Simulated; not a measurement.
# What CsPbCl3 (model cell, started as cubic perovskite with Pb in the octahedra) distorts into, part 3 of 3

Which phase does CsPbCl3 (model cell, started as cubic perovskite with Pb in the octahedra) fall into along its unstable mode, and how much energy does it gain?

DFT PBEsol, scalar-relativistic, plane waves, PAW.

So far. Step 4 (The mode frozen in, largest atomic shift 0.22 Å): The run ends at a pressure of 0.04 GPa, with forces up to 0.026 eV/Å. Step 5 (Energy along the mode, all amplitudes (two of the runs …): The lowest of the steps tried is at 0.22 Å, 1.13 meV/atom below the parent; the bottom of the well need not coincide with a step. The relaxed cell has a = 5.623, c = 5.659 Å (conventional setting).

### Step 7. Modes of the new phase

A relaxed structure may still be a saddle point, so its zone-centre modes are computed. The response to a homogeneous field gives the Born charges and the dielectric tensor, and its change with displacement the Raman tensors.

File input.yaml:

```yaml
crystal:
  lattice:
    - [5.6234069769, 0.0, 0.0]
    - [0.0, 5.6586463795, 0.0]
    - [0.0, 0.0, 5.6234069769]
  atoms:
    - { symbol: Cs, position: [0.0, -0.04521029, 0.0] }
    - { symbol: Pb, position: [0.5, 0.5085948016, 0.5] }
    - { symbol: Cl, position: [0.5, 0.5431624994, 0.0] }
    - { symbol: Cl, position: [0.5, 0.0084259608, 0.5] }
    - { symbol: Cl, position: [0.0, 0.5431624994, 0.5] }
kpoints:
  mp_grid: { grid: [4, 4, 4] }
hamiltonian:
  xc: pbesol
scf:
  occupations: { method: fixed }
output:
  eigenvalues: true
phonons:
  method: dfpt
  dielectric: true
  rigid_motions: translations
  raman: true
```

Run with:

```
> dft run input.yaml --threads 8 --pin off --max-ram 14336MiB --backend cpu --events-out ev --progress --plain --runs-dir out
```

Numbers of over 12 decimals in the logs are rounded to 6 here.

Log:

```text
[...]
Crystal: 5 atoms, lattice volume = 178.942 Å³
Basis set: ecut = 420 eV, 3463 PW (Γ), exchange–correlation on 80×80×80 points (8 copies of the dense FFT grid, shifted against one another)
Bands: 27, of which v1, the nominal top of the filled ones, is band 22 counted from 1 (21 counted from 0)
Symmetry: 8 space group operations
k-points: 36 of 64 (irreducible under 1 space group operation, time reversal used)
[...]
SCF iter   1: F=—  HF=-20530.617316 eV  |F-HF|=—  |Δ(HF+E_count)|=         —  Δρ=2.98e-3  dr2=2.50e-2  ethr=1.77e-3  ⟨swp⟩=5.0  Hψ=4039  notcnv=0  defer=100
[...]
SCF iter   9: F=-20530.609172 eV  HF=-20530.609172 eV  |F-HF|=1.46e-11  |Δ(HF+E_count)|=  1.02e-10  Δρ=5.61e-8  dr2=8.01e-12  ethr=1.00e-12  ⟨swp⟩=14.5  Hψ=7144  notcnv=0
SCF 1 converged in 9 iterations: F = -20530.609172 eV  dr2 = 8.01e-12
[...]
Bands: 23, of which v1, the nominal top of the filled ones, is band 22 counted from 1 (21 counted from 0)
k-points: 75
[...]
Eigensolver: Dense (75 Hₖ)
SCF iter   1: F=—  HF=-20530.618166 eV  |F-HF|=—  |Δ(HF+E_count)|=         —  Δρ=3.46e-4  dr2=2.02e-4  ethr=1.00e-1
[...]
SCF iter   7: F=-20530.618115 eV  HF=-20530.618115 eV  |F-HF|=2.55e-11  |Δ(HF+E_count)|=   1.07e-9  Δρ=1.49e-7  dr2=5.27e-11  ethr=2.05e-12
SCF 1 converged in 7 iterations: F = -20530.618115 eV  dr2 = 5.27e-11
[...]
WARN: field response: the Raman tensors and χ⁽²⁾ stand inside a basis, whose 10×10×10 points do not settle the susceptibility there: take them as unconverged, whatever they are read to err by, and compare with a denser kpoints.mp_grid
[...]
SCF converged after 9 iterations
Free energy (F): -20530.609172 eV
[...]
Internal energy: -20530.609172 eV  (E = F + TS)
E sigma→0 (E₀):  -20530.609172 eV
Fermi energy:    3.595250 eV
[...]
--- Band table (eV; the first three rows and the last of 36) ---
  k-point 0: bands = [... 18 lower, 1.2256, 1.3437, 1.3859, 1.3859, 7.1014, 8.2219, 8.2503, 8.9359, ... 1 higher]
  k-point 1: bands = [... 18 lower, 1.2283, 1.2842, 1.3453, 1.4874, 7.5594, 8.1584, 8.5525, 8.6854, ... 1 higher]
  k-point 2: bands = [... 18 lower, 1.2551, 1.2750, 1.3040, 2.0969, 6.7022, 8.3929, 8.7746, 8.9408, ... 1 higher]
  k-point 35: bands = [... 18 lower, 1.6081, 1.6817, 1.6817, 3.5953, 5.6450, 5.6450, 5.7524, 8.8324, ... 1 higher]
[...]
k mesh reduced under 1 symmetry operation, with k and −k counted as one. Each operation leaves every solved perturbation unchanged. A smaller set is not considered because the run solves the response to a homogeneous field
  ASR residual: 9.522e-5 → 0.000e0 eV/Å²; symmetrization residual: 1.976e-5 eV/Å²
  ASR residual per site (eV/Å²): 2.16e-5 8.77e-5 1.38e-5 9.52e-5 1.38e-5
[...]
ε∞ (high-frequency dielectric tensor):
        3.949498    -0.000000     0.000000
       -0.000000     3.976307     0.000000
        0.000000     0.000000     3.949498
[...]
Born effective charges Z* (e; rows j = field, columns β = displacement):
    site 0:
         1.32916   -0.00000    0.00000
        -0.00000    1.25654    0.00000
         0.00000    0.00000    1.32916
    site 1:
         3.90407   -0.00000    0.00000
        -0.00000    3.96051    0.00000
         0.00000    0.00000    3.90407
    site 2:
        -0.75677    0.00000    0.00000
         0.00000   -0.71207    0.00000
         0.00000    0.00000   -3.73946
    site 3:
        -0.73700    0.00000    0.00000
         0.00000   -3.79290    0.00000
         0.00000    0.00000   -0.73700
    site 4:
        -3.73946    0.00000    0.00000
         0.00000   -0.71207    0.00000
         0.00000    0.00000   -0.75677
  Z* charge neutrality: 2.257e-3 e pre-enforcement
  solved inside a basis spanned on kpoints, on 10×10×10 k-points transformed towards the longest dipole, which do not settle them: ε∞ is read to err by 3.0e-2, Z* by 1.1e-1 e (field_mesh: kpoints solves on kpoints); Z* is corrected for what the basis lacks
  Raman tensors (in the event stream and the table raman_tensors.tsv): an entry may err by 5.1e-1 Å², one of the second-order susceptibility by 7.9e-1 pm/V (basis, points and sum rule); their sum over the sites missed zero by 3.562e-4 Å² ahead of its enforcement
  optical modes at Γ without the LO–TO term, one row a degenerate level:
      ω (cm⁻¹)  modes    IR ((D/Å)²/amu)  static Raman (Å⁴/amu)  depolarisation
        -11.67      2             1.1046                 3.0090           0.750
         33.25      1             0.3605                 0.7442           0.005
         40.26      2             0.1487                 3.5972           0.750
         43.65      1             0.0000                18.9508           0.750
         52.50      2             1.3478                 1.6542           0.750
         59.03      1             1.0996                30.2786           0.075
        118.56      1            10.5829                16.5219           0.011
        128.43      2            21.0598                 0.1639           0.750
  optical modes at Γ + LO–TO along q̂ = [1.0000, 0.0000, 0.0000]:
      ω (cm⁻¹)  modes    IR ((D/Å)²/amu)  static Raman (Å⁴/amu)  depolarisation
        -11.67      1             0.5523                 1.5045           0.750
         16.90      1             0.0333                 1.4337           0.750
         33.25      1             0.3605                 0.7442           0.005
         40.26      1             0.0744                 1.7986           0.750
         40.94      1             0.0043                 1.8233           0.750
         43.65      1             0.0000                18.9508           0.750
         52.50      1             0.6739                 0.8271           0.750
         58.89      1             0.0755                 0.8783           0.750
         59.03      1             1.0996                30.2786           0.075
        118.56      1            10.5829                16.5219           0.011
        128.43      1            10.5299                 0.0819           0.750
        225.85      1            11.7174                 2.4447           0.750
  optical modes at Γ + LO–TO along q̂ = [0.0000, 1.0000, 0.0000]:
      ω (cm⁻¹)  modes    IR ((D/Å)²/amu)  static Raman (Å⁴/amu)  depolarisation
        -11.67      2             1.1046                 3.0090           0.750
         36.34      1             0.0138                 0.1780           0.205
         40.26      2             0.1487                 3.5972           0.750
         43.65      1             0.0000                18.9508           0.750
         52.50      2             1.3478                 1.6542           0.750
         65.76      1             0.0653                39.7290           0.052
        128.43      2            21.0598                 0.1639           0.750
        221.59      1            11.9639                21.1938           0.326
  optical modes at Γ + LO–TO along q̂ = [0.0000, 0.0000, 1.0000]:
      ω (cm⁻¹)  modes    IR ((D/Å)²/amu)  static Raman (Å⁴/amu)  depolarisation
        -11.67      1             0.5523                 1.5045           0.750
         16.90      1             0.0333                 1.4337           0.750
         33.25      1             0.3605                 0.7442           0.005
         40.26      1             0.0744                 1.7986           0.750
         40.94      1             0.0043                 1.8233           0.750
         43.65      1             0.0000                18.9508           0.750
         52.50      1             0.6739                 0.8271           0.750
         58.89      1             0.0755                 0.8783           0.750
         59.03      1             1.0996                30.2786           0.075
        118.56      1            10.5829                16.5219           0.011
        128.43      1            10.5299                 0.0819           0.750
        225.85      1            11.7174                 2.4447           0.750
```

Run time: 12 min. Hardware: 8 threads of AMD EPYC 7R43, shared host; peak memory 3.7 GiB.

Numbers from this step:

```yaml
sum_rule_residual_before_enforcement: 9.52e-5 eV/Å²
miss_of_the_charge_sum_rule: 0.002257 e
estimated_error_of_the_dielectric_tensor: 0.03035
estimated_error_of_the_born_charges: 0.1087 e
point_group: 4mm
highest_optical_mode_at_the_zone_centre_no_lo_to_term: 128.4 cm⁻¹
lowest_optical_zone_centre_mode: -11.67 cm⁻¹
mean_high_frequency_dielectric_constant: 3.958
largest_born_charge_third_of_the_trace: 3.923 e
top_of_the_zone_centre_spectrum_with_the_field: 225.8 cm⁻¹
```

Without the LO-TO term. Patterns of degenerate modes are one choice out of their space. Modes at Γ, with each element's share of the kinetic energy (negative means imaginary):

```csv
mode,frequency (cm⁻¹),symmetry,Cs %,Pb %,Cl %
1,-11.7,E,40,4,56
2,-11.7,E,40,4,56
3,0.0,acoustic,30,46,24
4,0.0,acoustic,30,46,24
5,0.0,acoustic,30,46,24
6,33.2,A1,70,18,12
7,40.3,E,28,10,62
8,40.3,E,28,10,62
9,43.6,B1,0,0,100
10,52.5,E,2,27,70
11,52.5,E,2,27,70
12,59.0,A1,0,25,75
13,118.6,A1,0,10,89
14,128.4,E,0,12,88
15,128.4,E,0,12,88
```

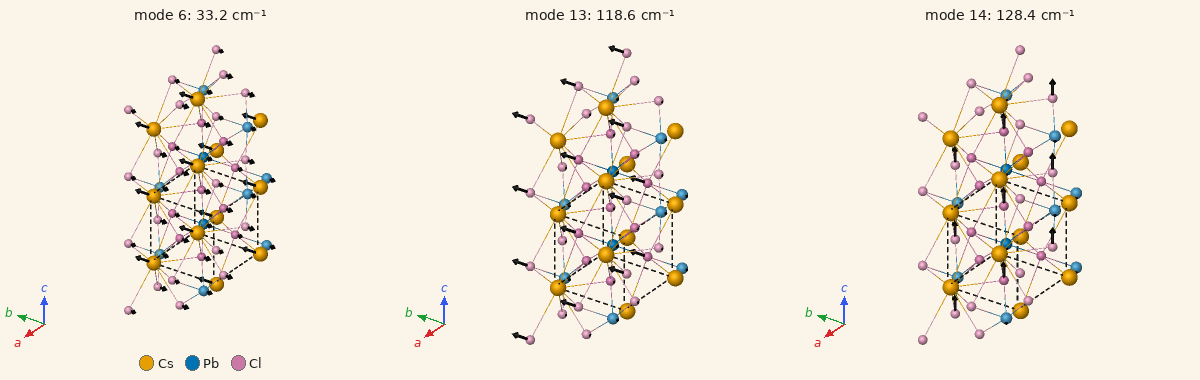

Displacement patterns of modes 6, 13 and 14 at Γ; arrows are exaggerated. 1×1×2 cells are drawn. Some periodic images of atoms are drawn too.

High-frequency dielectric tensor, which the program warns is not settled by the k meshes in reach. Tensor:

```csv
,x,y,z
x,3.95,0,0
y,0,3.976,0
z,0,0,3.95
```

Optical modes at the zone centre, without and with the macroscopic field of the longitudinal modes; each column is sorted by frequency, so a row need not hold one and the same mode. Modes with and without the field, by row:

```csv
rank among optical modes,no field (cm⁻¹),"q along (1, 0, 0) (cm⁻¹)","q along (0, 1, 0) (cm⁻¹)"
1,-11.7,-11.7,-11.7
2,-11.7,16.9,-11.7
3,33.2,33.2,36.3
4,40.3,40.3,40.3
5,40.3,40.9,40.3
6,43.6,43.6,43.6
7,52.5,52.5,52.5
8,52.5,58.9,52.5
9,59,59,65.8
10,118.6,118.6,128.4
11,128.4,128.4,128.4
12,128.4,225.8,221.6
```

Born charge (rows field, columns displacement) (e), principal values of the symmetric part by kind of site:

```csv
atom,atoms with these values,low,middle,high,mean
Cs1,1,1.26,1.33,1.33,1.30
Pb2,1,3.90,3.90,3.96,3.92
Cl3,2,-3.74,-0.76,-0.71,-1.74
Cl4,1,-3.79,-0.74,-0.74,-1.76
```

In full for Cs1:

```
1.33 0.00 0.00
0.00 1.26 0.00
0.00 0.00 1.33
```

Transverse modes; imaginary modes are left out. Lines of the infrared spectrum (strongest = 100):

```csv
position (cm⁻¹),label,relative intensity
33,A1,1.7
40,E,0.7
44,B1,0.0
52,E,6.4
59,A1,5.2
119,A1,50
128,E,100
```

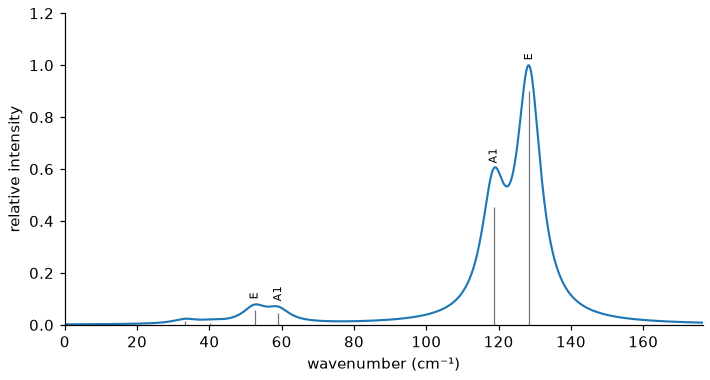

The infrared spectrum, broadened with Lorentzians of width 8 cm⁻¹; bars mark the lines.

Activity x (w_L - w)^4 (n + 1)/w, 532 nm, 300 K; imaginary modes are left out; the log calls the Raman tensors unconverged in the k mesh, so the heights are rough; the tensors are static ones, while 532 nm light lies above the computed direct gap, where resonance would change the heights; modes without the macroscopic field alone. Lines of the Raman spectrum (strongest = 100):

```csv
position (cm⁻¹),label,relative intensity
33,A1,6.6
40,E,22
44,B1,100
52,E,6.1
59,A1,90
119,A1,14
128,E,0.1
```

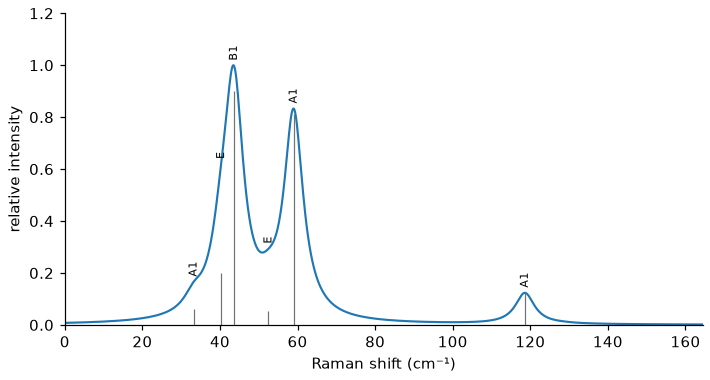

The Raman spectrum, broadened with Lorentzians of width 6 cm⁻¹; bars mark the lines.

Before it was imposed, the acoustic sum rule was missed by 9.5e-5 eV/Å² and the charge sum rule by 0.0023 e. Small misses are needed for a sound result but don't prove that mesh and cutoff are converged. The lowest optical mode is imaginary, 11.7i cm⁻¹, so the energy falls along it.

The log warns of the k mesh: “the force constants stand on the 4×4×4 k-mesh, whose period is 9.58 times the interband length at k = (-0.5000, -0.5000, -0.5000), direct gap 2.050 eV, under 14: take them and everything formed from them as unconverged”.

### Step 8. Results

* unstable mode of the parent: q = (0, 0, 0), 26i cm⁻¹
* depth at the lowest point sampled: 1.13 meV/atom
* largest atomic shift at that point: 0.22 Å
* space group reached (within 0.01 Å): P4mm
* energy gained over the parent (first relaxation, on the mesh of the frozen mode): 1.56 meV/atom
* volume per atom, phase reached: 35.8 Å³
* gap on the k-mesh, phase reached: 2.05 eV
* lowest optical zone-centre mode, phase reached: -11.7 cm⁻¹
* highest optical mode at the zone centre (no LO-TO term), phase reached: 128 cm⁻¹

**Reading.** Along this mode the structure falls into P4mm, 1.56 meV/atom below the parent. At the parent's cell the well is 1.127 meV/atom deep on the steps tried, with its lowest point at a shift of 0.22 Å. Relaxing atoms and cell changes the gain by +0.43 meV/atom against the lowest step (energies at zero smearing). The new phase still has an imaginary mode at the zone centre of its cell, so it is a saddle point on the way to a lower structure. Of the 5 patterns followed to their end from this parent, this one reaches the lowest energy. Another end point lies within 1 meV/atom; how such a difference moves with mesh and cutoff was not tested. Each path keeps the symmetry of its pattern, so a lower phase may lie along a pattern not tried. With the field response the log warns that the k mesh is coarse for the force constants too, so the frequencies may not be converged. The q mesh is too sparse to interpolate, so only the solved wavevectors are given. In at least one run the field response is not settled by the k meshes in reach, so its dielectric tensor, Born charges and longitudinal modes are rough. The program warns that the Raman tensors are not converged in the k mesh, so the intensities are rough. Spin-orbit coupling is left out, which can matter for the heavy elements here. The starting cell was built on a prototype and not taken from a measurement, so the phase need not exist.

[Logs are printed without paths, hosts, clocks, repeated set-up lines and the standing remarks that a program may print on its own settings, such as how far it seeks lower states.]

[Hosts, paths, dates, database ids (printed as entryN), source tags and the programs' standing remarks are cut or masked in the printed files.]
